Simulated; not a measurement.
# Zn3N: candidate structures, part 3 of 4

Aim: relax 2 candidate structures of Zn3N by the same steps and rank them by energy.

DFT PBE, scalar-relativistic, plane waves, PAW. Earlier steps stand in the parts before.

### 4 Variant: mp_grid.grid [4, 4, 4], xc lda, lower_state_search standard, ecutwfc left out

input.yaml reads:

```yaml
crystal:
  lattice:
    - [4.6742964729, 0.0, 0.0]
    - [0.0, 4.6742964729, 0.0]
    - [0.0, 0.0, 4.6742964729]
  atoms:
    - { symbol: Zn, position: [0.0, 0.5, 0.25] }
    - { symbol: Zn, position: [0.0, 0.5, 0.75] }
    - { symbol: Zn, position: [0.25, 0.0, 0.5] }
    - { symbol: Zn, position: [0.75, 0.0, 0.5] }
    - { symbol: Zn, position: [0.5, 0.75, 0.0] }
    - { symbol: Zn, position: [0.5, 0.25, 0.0] }
    - { symbol: "N", position: [0.0, 0.0, 0.0] }
    - { symbol: "N", position: [0.5, 0.5, 0.5] }
kpoints:
  mp_grid: { grid: [4, 4, 4] }
hamiltonian:
  xc: lda
scf:
  occupations: { method: gaussian, width: 0.1 }
  lower_state_search: standard
output:
  forces: true
  eigenvalues: true
  stress: true
relax:
  adjacent_minimum: "off"
  f_tol: 0.01
  max_steps: 80
  cell: { stress_tol: 0.05 }
```

Started as:

```
dft run input.yaml --threads 1 --pin off --max-ram 2560MiB --backend cpu --events-out ev --progress --plain --runs-dir out
```

Output:

```text
Warning: RAYON_NUM_THREADS=1 ignored (pool sized by the plan → 1); use --threads N
The last accepted step is kept in <dir> (removed where the run ends without a failure and the disk answers)
Engine: dft, aarch64-unknown-linux-gnu
Pseudopotentials: kind: paw
Pseudopotential: Zn, paw, valence charge 12, recommended cutoff 420 eV (normal), Zn.paw
Pseudopotential: N, paw, valence charge 5, recommended cutoff 420 eV (normal), N.paw
Functional definition: SPW92
  exchange = slater_x
  correlation = pw_c
Crystal: 8 atoms, lattice volume = 102.129 Å³
Basis set: ecut = 420 eV, 2007 PW (Γ)
Bands: 50, of which v1, the nominal top of the filled ones, is band 41 counted from 1 (40 counted from 0)
Symmetry: 48 space group operations
Space group: Pm-3n (ITA 223), of the structure as read, at distance tolerance 4.7e-5 Å
k-points: 10 of 64
Non-local potential: Zn, projectors of the file, l = 0: 2, l = 1: 2, l = 2: 3, l = 3: 1
Non-local potential: N, projectors of the file, l = 0: 2, l = 1: 2, l = 2: 1
PAW form: soft (Blöchl's): semilocal exchange-correlation on the pseudo side does not see the compensation charge
PAW frozen core: Zn, regenerated for the run's functional, and the local potential with it (the file was generated under x = pbe(κ = 0.804, μ = 0.2195149727645171), c = pbe(β = 0.06672455060314922))
PAW frozen core: N, regenerated for the run's functional, and the local potential with it (the file was generated under x = pbe(κ = 0.804, μ = 0.2195149727645171), c = pbe(β = 0.06672455060314922))
PAW one-centre angular grid: Zn, 590 points (default); XC on 64 Gauss nodes
PAW one-centre angular grid: N, 110 points (default); XC on 64 Gauss nodes
Initial density: superposition of atomic densities (neutral atoms: chi_scale 0, normalization atom), corrected by the library's trained network
Initial wavefunctions: pseudopotential atomic-orbital guess
Functional: x = slater, c = lda
SCF iter   1: F=—  HF=-20218.620333 eV  |F-HF|=—  |Δ(HF+E_count)|=         —  Δρ=1.21e-2  dr2=1.59e-1  ethr=1.77e-3  ⟨swp⟩=8.3  Hψ=2143  notcnv=0  defer=3
preconditioner: auto → Kerker (q_TF=auto, 2.630 Å⁻¹)  [metal: Δε(μ)=0.079 eV  Ē_g=10.359 eV  σ=0.100 eV  W_gap=0.42  n_scr=26 (ndim 8)  ℏωp=33.3 eV  f_vac=0.000  D(μ)=4.70/eV (n_scr^D=32)]
SCF iter   2: F=—  HF=-20218.598190 eV  |F-HF|=—  |Δ(HF+E_count)|=   2.21e-2  Δρ=5.71e-3  dr2=4.86e-2  ethr=1.94e-4  ⟨swp⟩=2.0  Hψ=910  notcnv=0  defer=5
preconditioner: auto → Resta (q_TF=auto, 2.630 Å⁻¹)  ε∞=11.2  [insulator: Δε(μ)=0.103 eV  Ē_g=10.404 eV  σ=0.100 eV  W_gap=0.53  n_scr=26 (ndim 8)  ℏωp=33.3 eV  f_vac=0.000  D(μ)=4.68/eV (n_scr^D=32)  ε∞_Penn≈11.2]
SCF iter   3: F=—  HF=-20218.591805 eV  |F-HF|=—  |Δ(HF+E_count)|=   6.38e-3  Δρ=2.27e-3  dr2=3.16e-3  ethr=5.92e-5  ⟨swp⟩=2.4  Hψ=700  notcnv=0  defer=5
SCF iter   4: F=—  HF=-20218.590290 eV  |F-HF|=—  |Δ(HF+E_count)|=   1.51e-3  Δρ=4.48e-4  dr2=6.89e-5  ethr=3.85e-6  ⟨swp⟩=2.0  Hψ=834  notcnv=0  defer=5
SCF iter   5: F=—  HF=-20218.590289 eV  |F-HF|=—  |Δ(HF+E_count)|=   1.12e-6  Δρ=9.43e-5  dr2=1.32e-5  ethr=8.40e-8  ⟨swp⟩=2.0  Hψ=872  notcnv=0  defer=5
SCF iter   6: F=-20218.590287 eV  HF=-20218.590287 eV  |F-HF|=2.14e-8  |Δ(HF+E_count)|=   2.35e-6  Δρ=1.02e-5  dr2=7.49e-8  ethr=1.22e-10  ⟨swp⟩=8.5  Hψ=2738  notcnv=0
SCF 1 converged in 6 iterations: F = -20218.590287 eV  dr2 = 7.49e-8
relax step   1: F+E_penalty+E_count = -20218.59028684 eV  Δ(F+E_penalty+E_count) = +0.000e0 eV  max|allowed force component| = 8.254e-17 eV/Å  Δτ_max = 0.0000 Å  P = -6.955 GPa  Ω = 102.129 Å³  (6 SCF iters, dr2 threshold 1.00e-7 eV, accepted)
Crystal: 8 atoms, lattice volume = 97.220 Å³
Basis set: ecut = 420 eV, 1935 PW (Γ)
Initial density: handed on by an earlier stage of this run
Initial wavefunctions: those handed on with the density
iter 1 solved again at ethr=1.07e-5 eV; its pass at ethr=3.10e-3 eV (dr2=8.79e-3 eV) is discarded
SCF iter   1: F=—  HF=-20218.740359 eV  |F-HF|=—  |Δ(HF+E_count)|=         —  Δρ=3.91e-3  dr2=9.42e-3  ethr=1.07e-5  ⟨swp⟩=2.1  Hψ=2503  notcnv=0
preconditioner: auto → Resta (q_TF=auto, 2.652 Å⁻¹)  ε∞=11.3  [insulator: Δε(μ)=0.138 eV  Ē_g=10.633 eV  σ=0.100 eV  W_gap=0.66  n_scr=26 (ndim 8)  ℏωp=34.1 eV  f_vac=0.000  D(μ)=4.45/eV (n_scr^D=32)  ε∞_Penn≈11.3]
SCF iter   2: F=—  HF=-20218.738121 eV  |F-HF|=—  |Δ(HF+E_count)|=   2.24e-3  Δρ=1.31e-3  dr2=1.37e-3  ethr=1.07e-5  ⟨swp⟩=2.5  Hψ=850  notcnv=0
SCF iter   3: F=—  HF=-20218.737435 eV  |F-HF|=—  |Δ(HF+E_count)|=   6.86e-4  Δρ=8.57e-4  dr2=5.49e-4  ethr=1.67e-6  ⟨swp⟩=2.0  Hψ=795  notcnv=0
SCF iter   4: F=—  HF=-20218.737253 eV  |F-HF|=—  |Δ(HF+E_count)|=   1.81e-4  Δρ=2.16e-4  dr2=3.14e-5  ethr=6.70e-7  ⟨swp⟩=2.0  Hψ=819  notcnv=0
SCF iter   5: F=—  HF=-20218.737262 eV  |F-HF|=—  |Δ(HF+E_count)|=   8.16e-6  Δρ=3.44e-5  dr2=1.11e-6  ethr=3.82e-8  ⟨swp⟩=2.2  Hψ=853  notcnv=0
SCF iter   6: F=-20218.737262 eV  HF=-20218.737262 eV  |F-HF|=2.41e-9  |Δ(HF+E_count)|=   3.25e-9  Δρ=6.24e-6  dr2=3.10e-8  ethr=9.76e-10  ⟨swp⟩=5.3  Hψ=2046  notcnv=0
SCF 2 converged in 6 iterations: F = -20218.737262 eV  dr2 = 3.10e-8
relax step   2: F+E_penalty+E_count = -20218.73726150 eV  Δ(F+E_penalty+E_count) = -1.470e-1 eV  max|allowed force component| = 2.197e-16 eV/Å  Δτ_max = 0.0000 Å  P = -1.686 GPa  Ω = 97.220 Å³  energy of the carried Pulay correction = +1.068e-2 eV  (6 SCF iters, dr2 threshold 8.00e-7 eV, accepted)
Crystal: 8 atoms, lattice volume = 95.748 Å³
Basis set: ecut = 420 eV, 1863 PW (Γ)
iter 1 solved again at ethr=1.35e-6 eV; its pass at ethr=3.10e-3 eV (dr2=1.10e-3 eV) is discarded
SCF iter   1: F=—  HF=-20218.747793 eV  |F-HF|=—  |Δ(HF+E_count)|=         —  Δρ=1.31e-3  dr2=1.09e-3  ethr=1.35e-6  ⟨swp⟩=2.0  Hψ=2363  notcnv=0
preconditioner: auto → Resta (q_TF=auto, 2.659 Å⁻¹)  ε∞=11.2  [insulator: Δε(μ)=0.138 eV  Ē_g=10.747 eV  σ=0.100 eV  W_gap=0.66  n_scr=26 (ndim 8)  ℏωp=34.4 eV  f_vac=0.000  D(μ)=4.40/eV (n_scr^D=32)  ε∞_Penn≈11.2]
SCF iter   2: F=—  HF=-20218.747541 eV  |F-HF|=—  |Δ(HF+E_count)|=   2.52e-4  Δρ=4.50e-4  dr2=1.63e-4  ethr=1.33e-6  ⟨swp⟩=3.0  Hψ=998  notcnv=0
SCF iter   3: F=—  HF=-20218.747463 eV  |F-HF|=—  |Δ(HF+E_count)|=   7.79e-5  Δρ=2.86e-4  dr2=6.04e-5  ethr=1.98e-7  ⟨swp⟩=2.0  Hψ=798  notcnv=0
SCF iter   4: F=—  HF=-20218.747443 eV  |F-HF|=—  |Δ(HF+E_count)|=   1.99e-5  Δρ=7.33e-5  dr2=3.47e-6  ethr=7.37e-8  ⟨swp⟩=2.0  Hψ=847  notcnv=0
iter 5 did not close the SCF: its close was put off for the readings that it lacked (scf_convergence_deferred on its scf_iter line)
SCF iter   5: F=-20218.747444 eV  HF=-20218.747444 eV  |F-HF|=3.13e-8  |Δ(HF+E_count)|=   1.06e-6  Δρ=1.19e-5  dr2=1.27e-7  ethr=4.23e-9  ⟨swp⟩=2.0  Hψ=843  notcnv=0
SCF iter   6: F=-20218.747444 eV  HF=-20218.747444 eV  |F-HF|=1.15e-9  |Δ(HF+E_count)|=  7.57e-10  Δρ=2.22e-6  dr2=4.46e-9  ethr=1.55e-10  ⟨swp⟩=2.0  Hψ=1792  notcnv=0
SCF 3 converged in 6 iterations: F = -20218.747444 eV  dr2 = 4.46e-9
relax step   3: F+E_penalty+E_count = -20218.74744440 eV  Δ(F+E_penalty+E_count) = -1.018e-2 eV  max|allowed force component| = 1.313e-16 eV/Å  Δτ_max = 0.0000 Å  P = +0.218 GPa  Ω = 95.748 Å³  energy of the carried Pulay correction = +1.399e-2 eV  (6 SCF iters, dr2 threshold 8.00e-7 eV, accepted)
[... 12 lines left out ...]
relax step   4: F+E_penalty+E_count = -20218.74717841 eV  Δ(F+E_penalty+E_count) = +2.660e-4 eV  max|allowed force component| = 1.813e-16 eV/Å  Δτ_max = 0.0000 Å  P = -0.006 GPa  Ω = 95.914 Å³  energy of the carried Pulay correction = +1.362e-2 eV  (6 SCF iters, dr2 threshold 1.19e-7 eV, accepted)
[... 10 lines left out ...]
relax step   5: F+E_penalty+E_count = -20218.73668362 eV  Δ(F+E_penalty+E_count) = +1.049e-2 eV  max|allowed force component| = 1.914e-16 eV/Å  Δτ_max = 0.0000 Å  P = -0.156 GPa  Ω = 95.914 Å³  stress off target by 1.56e-1 GPa  SCF on the basis re-selected at this cell (its energy is not comparable with the rows above)  (6 SCF iters)
[... 13 lines left out ...]
relax step   6: F+E_penalty+E_count = -20218.73700224 eV  Δ(F+E_penalty+E_count) = -3.186e-4 eV  max|allowed force component| = 1.155e-16 eV/Å  Δτ_max = 0.0000 Å  P = -0.001 GPa  Ω = 95.798 Å³  energy of the carried Pulay correction = +2.620e-4 eV  (6 SCF iters, dr2 threshold 6.06e-8 eV, accepted)
iter 1 solved again at ethr=1.15e-7 eV; its pass at ethr=3.10e-3 eV (dr2=9.44e-5 eV) is discarded
SCF iter   1: F=—  HF=-20218.736660 eV  |F-HF|=—  |Δ(HF+E_count)|=         —  Δρ=7.55e-6  dr2=9.78e-9  ethr=1.15e-7  ⟨swp⟩=3.0  Hψ=3478  notcnv=0
eigensolver tolerance schedule: the retry pair's looser diagonalisation over-reported the residual by 9656.10 of it (diagonalisation noise at 0.56 of the residual, at the tolerance the schedule requests for it); recorded, not acted on — ethr = c·dr2/N_el stays at c = 1.0e-1
preconditioner: auto → Resta (q_TF=auto, 2.658 Å⁻¹)  ε∞=11.2  [insulator: Δε(μ)=0.137 eV  Ē_g=10.757 eV  σ=0.100 eV  W_gap=0.66  n_scr=26 (ndim 8)  ℏωp=34.4 eV  f_vac=0.000  D(μ)=4.42/eV (n_scr^D=32)  ε∞_Penn≈11.2]
SCF iter   2: F=—  HF=-20218.736667 eV  |F-HF|=—  |Δ(HF+E_count)|=   6.15e-6  Δρ=4.30e-6  dr2=3.60e-9  ethr=1.19e-11  ⟨swp⟩=2.7  Hψ=1053  notcnv=0
SCF iter   3: F=—  HF=-20218.736667 eV  |F-HF|=—  |Δ(HF+E_count)|=   1.66e-9  Δρ=1.02e-6  dr2=1.70e-10  ethr=4.40e-12  ⟨swp⟩=2.0  Hψ=906  notcnv=0
iter 4 did not close the SCF: its close was put off for the readings that it lacked (scf_convergence_deferred on its scf_iter line)
SCF iter   4: F=-20218.736667 eV  HF=-20218.736667 eV  |F-HF|=5.82e-11  |Δ(HF+E_count)|=  2.55e-10  Δρ=2.73e-7  dr2=6.92e-11  ethr=1.00e-12  ⟨swp⟩=2.1  Hψ=831  notcnv=0
iter 5 did not close the SCF: its close was put off for the readings that it lacked (scf_convergence_deferred on its scf_iter line)
SCF iter   5: F=-20218.736667 eV  HF=-20218.736667 eV  |F-HF|=3.64e-12  |Δ(HF+E_count)|=  7.28e-12  Δρ=5.68e-8  dr2=1.57e-12  ethr=1.00e-12  ⟨swp⟩=1.0  Hψ=500  notcnv=0
iter 6 did not close the SCF: its close was put off for the readings that it lacked (scf_convergence_deferred on its scf_iter line)
SCF iter   6: F=-20218.736667 eV  HF=-20218.736667 eV  |F-HF|=3.64e-12  |Δ(HF+E_count)|=    0.00e0  Δρ=1.36e-8  dr2=8.49e-14  ethr=1.00e-12  ⟨swp⟩=1.0  Hψ=500  notcnv=0
iter 7 did not close the SCF: its close was put off for the readings that it lacked (scf_convergence_deferred on its scf_iter line)
SCF iter   7: F=-20218.736667 eV  HF=-20218.736667 eV  |F-HF|=3.64e-12  |Δ(HF+E_count)|=    0.00e0  Δρ=1.88e-9  dr2=2.08e-15  ethr=1.00e-12  ⟨swp⟩=1.0  Hψ=500  notcnv=0
SCF iter   8: F=-20218.736667 eV  HF=-20218.736667 eV  |F-HF|=1.09e-11  |Δ(HF+E_count)|=  3.64e-12  Δρ=3.18e-10  dr2=7.39e-17  ethr=1.00e-12  ⟨swp⟩=1.9  Hψ=1165  notcnv=0
SCF 7 converged in 8 iterations: F = -20218.736667 eV  dr2 = 7.39e-17
relax step   7: F+E_penalty+E_count = -20218.73666664 eV  Δ(F+E_penalty+E_count) = +3.356e-4 eV  max|allowed force component| = 1.395e-16 eV/Å  Δτ_max = 0.0000 Å  P = -0.002 GPa  Ω = 95.798 Å³  stress off target by 1.85e-3 GPa  SCF on the basis re-selected at this cell (its energy is not comparable with the rows above)  (8 SCF iters)
basis re-selected at this cell: Δ(F+E_penalty+E_count) = +3.356e-4 eV, ΔP = -0.001 GPa vs the last step (what re-selecting the basis moved, of the pressure what is left beyond the Pulay correction that the steps carried, after the strain that the cell walked since its last selection, with what the two solves' SCF thresholds leave and, on support functions, any second-order correction that the steps lacked; it is no measure of the basis error at this ecutwfc). This SCF's stress stands 1.85e-3 GPa from its target on what of the cell is left free (relax.cell.stress_tol is 5.00e-2 GPa) and its largest allowed force component is 1.40e-16 eV/Å (relax.f_tol is 1.00e-2 eV/Å): within both
SCF converged after 8 iterations
Free energy (F): -20218.736667 eV
Harris-Foulkes:  -20218.736667 eV  (|F-HF|=1.09e-11)
Internal energy: -20218.714563 eV  (E = F + TS)
E sigma→0 (E₀):  -20218.725615 eV
Entropy (-TS):   -0.022103 eV (-2.763 meV/atom)
Fermi energy:    11.886184 eV
--- Per-component energies (eV) ---
  E_band       = 369.147405
  E_kinetic    = 1039.450796
  E_local      = -9220.592623  (includes V_loc(G=0)·N_el)
  E_nonlocal   = 3783.923529
  E_hartree    = 3821.725871
  E_xc         = -934.553831
  E_vxc        = -475.734870  (∫ρ·V_xc dr)
  E_paw        = -10756.374578  (= ΣΔE_a)
  E_vpaw       = -2401.349747  (= ΣTr[D̂ρ^β])
  E_aug_tail   = -0.001421  (compensation charges beyond the density's cutoff)
  E_ewald      = -7961.795242
  E_core_change = 9.502936  (= ΣΔE_core)
  E_smearing   = -0.022103  (= −TS)
  E_closure    = 0.000000  (closes the sum)
  Σ components = -20218.736667   (vs F -20218.736667, Δ=0.00e0)
--- Forces (eV/Å), atoms counted from 1 ---
  atom   1  Zn     0.00000000    -0.00000000     0.00000000
  atom   2  Zn    -0.00000000     0.00000000     0.00000000
  atom   3  Zn     0.00000000    -0.00000000     0.00000000
  atom   4  Zn    -0.00000000     0.00000000    -0.00000000
  atom   5  Zn     0.00000000     0.00000000     0.00000000
  atom   6  Zn    -0.00000000     0.00000000    -0.00000000
  atom   7  N      0.00000000    -0.00000000     0.00000000
  atom   8  N      0.00000000    -0.00000000    -0.00000000
  max |Σ_I F_I| component: 2.16e-16 eV/Å
--- Stress (GPa, compression-positive) ---
       -0.001851      -0.000000       0.000000
       -0.000000      -0.001851      -0.000000
        0.000000      -0.000000      -0.001851
  P = ⅓ Tr σ = -0.0019 GPa (-0.019 kbar)
--- Band table (eV; the first three rows and the last of 10) ---
  k-point 0: bands = ["-3.0761", "-1.8845", "2.6041", "2.6041", "2.6446", "3.0018", "3.0018", "3.0018", "3.3396", "3.3396", "3.3396", "3.6123", "3.8699", "3.8699", "3.8699", "3.9045", "3.9045", "4.3422", "4.3422", "4.3422", "4.3423", "4.3423", "4.3423", "4.4934", "4.4934", "4.5322", "4.6016", "4.6016", "4.6016", "4.6089", "4.6089", "4.6089", "5.3867", "6.9280", "6.9280", "6.9280", "8.2790", "8.2790", "9.6722", "9.6722", "9.6722", "14.4303", "14.4303", "15.0489", "15.0489", "15.0489", "16.2032", "16.2128", "16.2128", "16.2128"]
  k-point 1: bands = ["-2.8471", "-1.9782", "2.4810", "2.5217", "2.9341", "3.0717", "3.0717", "3.1530", "3.2021", "3.4190", "3.4190", "3.6653", "3.7379", "3.7379", "3.7885", "3.8583", "3.9664", "3.9785", "4.1982", "4.1982", "4.2803", "4.3567", "4.3567", "4.4196", "4.4388", "4.5317", "4.5932", "4.5932", "4.6358", "4.6486", "4.7420", "4.7420", "5.3550", "5.6766", "7.2177", "7.2177", "8.5392", "9.2842", "9.2842", "10.0592", "10.4204", "12.2867", "13.5979", "14.3597", "14.3597", "15.1045", "15.2780", "15.2780", "16.7024", "17.8500"]
  k-point 2: bands = ["-2.3429", "-2.3429", "2.3445", "2.3445", "3.1637", "3.1637", "3.1838", "3.1838", "3.4588", "3.4588", "3.6468", "3.6468", "3.7345", "3.7345", "3.7826", "3.7826", "3.8529", "3.8529", "3.9797", "3.9797", "4.1803", "4.1803", "4.3504", "4.3504", "4.3804", "4.3804", "4.5837", "4.5837", "4.6638", "4.6638", "4.8616", "4.8616", "5.2198", "5.2198", "7.7220", "7.7220", "8.6578", "8.6578", "9.8605", "9.8605", "10.9628", "10.9628", "13.9151", "13.9151", "14.8474", "14.8474", "14.9485", "14.9485", "18.1045", "18.1045"]
  k-point 9: bands = ["-2.0210", "-2.0210", "3.4497", "3.4497", "3.4497", "3.4497", "3.4497", "3.4497", "3.5937", "3.5937", "3.5937", "3.5937", "3.5937", "3.5937", "3.8002", "3.8002", "3.8002", "3.8002", "3.8002", "3.8002", "3.9239", "3.9239", "3.9239", "3.9239", "4.3736", "4.3736", "4.3736", "4.3736", "4.3736", "4.3736", "4.4223", "4.4223", "5.8962", "5.8962", "5.8962", "5.8962", "5.8962", "5.8962", "12.7477", "12.7477", "12.7477", "12.7477", "12.7477", "12.7477", "13.8138", "13.8138", "20.8080", "20.8080", "20.8080", "20.8080"]
--- Relaxed structure (5 steps of the walk, 5 accepted, 2 SCFs on fresh bases) ---
  F+E_penalty+E_count = -20218.73666664 eV   max|allowed force component| = 1.395e-16 eV/Å   (the final SCF, on the basis selected at the relaxed cell)
  cell:  # Å, volume = 95.7981 Å³
    - [4.575645271286608, 7.824090399073144e-34, -1.3240768367662246e-34]
    - [7.824090399073144e-34, 4.575645271286608, 0.0]
    - [-1.3240768367662246e-34, 0.0, 4.575645271286608]
  atoms:
    - { symbol: Zn, position: [-4.613828658092399e-35, 0.5, 0.25] }
    - { symbol: Zn, position: [-8.905762293527184e-35, 0.5, 0.7499999999999999] }
    - { symbol: Zn, position: [0.25, -3.2833292311076133e-35, 0.5] }
    - { symbol: Zn, position: [0.7499999999999999, -6.373521448620663e-35, 0.5] }
    - { symbol: Zn, position: [0.5, 0.7499999999999999, 3.107628197907002e-35] }
    - { symbol: Zn, position: [0.5, 0.25, 2.33508014352874e-35] }
    - { symbol: N, position: [-1.69531378599674e-35, 9.163278311653271e-35, 7.0414536206352e-36] }
    - { symbol: N, position: [0.5, 0.5, 0.5] }
```

Wall time 23 s (1 thread of Arm Neoverse V2, shared host); peak memory 0.35 GiB.

| run | ending | energy change | pressure (GPa) | gap (eV) | force (eV/Å) | cycles | time |
| --- | --- | --- | --- | --- | --- | --- | --- |
| step 3 | converged | - | 0.0 | 0.00 | 0.00 | - | 70 s |
| variant | converged | not comparable | 0.0 | 0.00 | 0.00 | - | 23 s |

A change of functional puts the total energy on another scale; the final volume goes from 105.35 to 95.80 Å³. The k-point mesh and search for lower states changed too. Cost: 23 s against 70 s.

### 5 Candidate B: anti-BiF3 (D0_3) type (Fm-3m, No. 225)

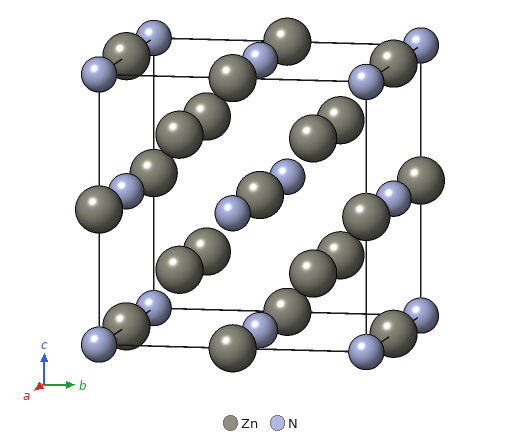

The start of candidate B, seen slightly off an axis (zinc grey, nitrogen light blue); 1×1×1 cells, with atoms on the faces drawn twice.

```cif
data_structure
_symmetry_space_group_name_H-M 'P 1'
_symmetry_Int_Tables_number 1
_cell_length_a 4.3018
_cell_length_b 4.3018
_cell_length_c 4.3018
_cell_angle_alpha 60.000
_cell_angle_beta 60.000
_cell_angle_gamma 60.000
_cell_volume 56.29
loop_
_atom_site_label
_atom_site_type_symbol
_atom_site_fract_x
_atom_site_fract_y
_atom_site_fract_z
_atom_site_occupancy
Zn1 Zn 0.50000 0.50000 0.50000 1
Zn2 Zn 0.25000 0.25000 0.25000 1
Zn3 Zn 0.75000 0.75000 0.75000 1
N1 N 0.00000 0.00000 0.00000 1
```

### 6 Quick check of gap, pressure and forces (candidate B)

input.yaml reads:

```yaml
crystal:
  lattice:
    - [0.0, 3.0418179601, 3.0418179601]
    - [3.0418179601, 0.0, 3.0418179601]
    - [3.0418179601, 3.0418179601, 0.0]
  atoms:
    - { symbol: Zn, position: [0.5, 0.5, 0.5] }
    - { symbol: Zn, position: [0.25, 0.25, 0.25] }
    - { symbol: Zn, position: [0.75, 0.75, 0.75] }
    - { symbol: "N", position: [0.0, 0.0, 0.0] }
basis:
  ecutwfc: 420
kpoints:
  mp_grid: { grid: [6, 6, 6] }
hamiltonian:
  xc: pbe
scf:
  occupations: { method: gaussian, width: 0.1 }
  lower_state_search: "off"
output:
  forces: true
  stress: true
  eigenvalues: true
```

Started as:

```
dft run input.yaml --threads 1 --pin off --max-ram 2560MiB --backend cpu --events-out ev --progress --plain --runs-dir out
```

Output, cut to the lines that bear on the results:

```text
Warning: RAYON_NUM_THREADS=1 ignored (pool sized by the plan → 1); use --threads N
[...]
[... 4 set-up lines as earlier in the session ...]
[...]
Crystal: 4 atoms, lattice volume = 56.290 Å³
[...]
  atom   1  Zn     0.00000000    -0.00000000    -0.00000000
  atom   2  Zn    -0.00000000    -0.00000000     0.00000000
  atom   3  Zn    -0.00000000     0.00000000     0.00000000
  atom   4  N     -0.00000000     0.00000000    -0.00000000
[...]
--- Stress (GPa, compression-positive) ---
       -5.229099       0.000000       0.000000
       -0.000000      -5.229099      -0.000000
        0.000000      -0.000000      -5.229099
  P = ⅓ Tr σ = -5.2291 GPa (-52.291 kbar)
--- Band table (eV; the first three rows and the last of 16) ---
[... band rows left out ...]
[...]
```

Run time: 1.3 s. Hardware: 1 thread of Arm Neoverse V2, shared host; peak memory 0.3 GiB.

Read-out: pressure -5.2 GPa, largest force 0.00 eV/Å, gap on this mesh none (metal). Stress or forces are large, so a loose relaxation on a coarse mesh comes first.

(Part 3 of 4 ends here.)
